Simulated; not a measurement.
**Hf2Rh: one candidate structure**

Aim: relax Hf2Rh from this start, fluorite type (Fm-3m, No. 225), and see where it ends.

Program: an electronic-structure code. Level of theory: DFT PBE, scalar-relativistic, plane waves, PAW. These are calculated values, not measurements.

## (1) The starting structure

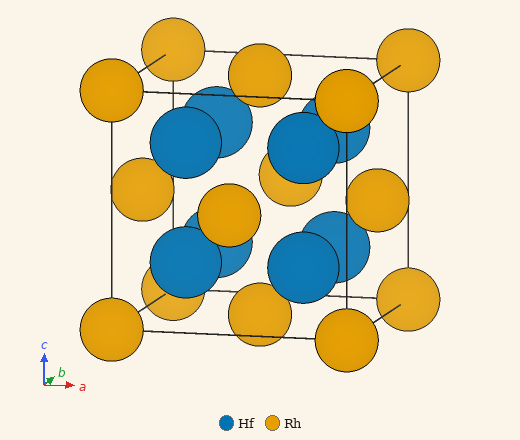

The starting structure, seen slightly off an axis (hafnium blue, rhodium amber). Atoms on the faces are drawn again on the opposite ones. The cell drawn here is the conventional one.

Structure file:

```cif
data_structure
_symmetry_space_group_name_H-M 'P 1'
_symmetry_Int_Tables_number 1
_cell_length_a 4.1589
_cell_length_b 4.1589
_cell_length_c 4.1589
_cell_angle_alpha 60.000
_cell_angle_beta 60.000
_cell_angle_gamma 60.000
_cell_volume 50.87
loop_
_atom_site_label
_atom_site_type_symbol
_atom_site_fract_x
_atom_site_fract_y
_atom_site_fract_z
_atom_site_occupancy
Hf1 Hf 0.25000 0.25000 0.25000 1
Hf2 Hf 0.75000 0.75000 0.75000 1
Rh1 Rh 0.00000 0.00000 0.00000 1
```

## (2) Quick check of gap, pressure and forces

The input, input.yaml:

```yaml
crystal:
  lattice:
    - [0.0, 2.9408057802, 2.9408057802]
    - [2.9408057802, 0.0, 2.9408057802]
    - [2.9408057802, 2.9408057802, 0.0]
  atoms:
    - { symbol: Hf, position: [0.25, 0.25, 0.25] }
    - { symbol: Hf, position: [0.75, 0.75, 0.75] }
    - { symbol: Rh, position: [0.0, 0.0, 0.0] }
basis:
  ecutwfc: 420
kpoints:
  mp_grid: { grid: [6, 6, 6] }
hamiltonian:
  xc: pbe
scf:
  occupations: { method: gaussian, width: 0.1 }
  lower_state_search: "off"
output:
  forces: true
  stress: true
  eigenvalues: true
```

The run is started by

```sh
$ dft run input.yaml --threads 1 --pin off --max-ram 2560MiB --backend cpu --events-out ev --progress --plain --runs-dir out
```

The log of the run, cut to the lines that bear on the results:

```text
[...]
SCF converged after 6 iterations
Free energy (F): -37844.751339 eV
[...]
E sigma→0 (E₀):  -37844.746702 eV
Entropy (-TS):   -0.009273 eV (-3.091 meV/atom)
Fermi energy:    24.076852 eV
[...]
--- Forces (eV/Å), atoms counted from 1 ---
  atom   1  Hf    -0.00000000     0.00000000     0.00000000
  atom   2  Hf     0.00000000     0.00000000    -0.00000000
  atom   3  Rh    -0.00000000    -0.00000000     0.00000000
[...]
--- Stress (GPa, compression-positive) ---
       53.925778       0.000000       0.000000
       -0.000000      53.925778       0.000000
        0.000000      -0.000000      53.925778
  P = ⅓ Tr σ = 53.9258 GPa (539.258 kbar)
--- Band table (eV; the first three rows and the last of 16) ---
[...]
```

Run time: 2.3 s. Hardware: 1 thread of Arm Neoverse V2, shared host; peak memory 0.33 GiB.

From the probe: pressure 53.9 GPa, largest force 0.00 eV/Å, gap on this mesh none (metal). With stress or forces this large, a rough relaxation on a coarse mesh goes ahead of the careful one.

(Part 1 of 3 ends here.)
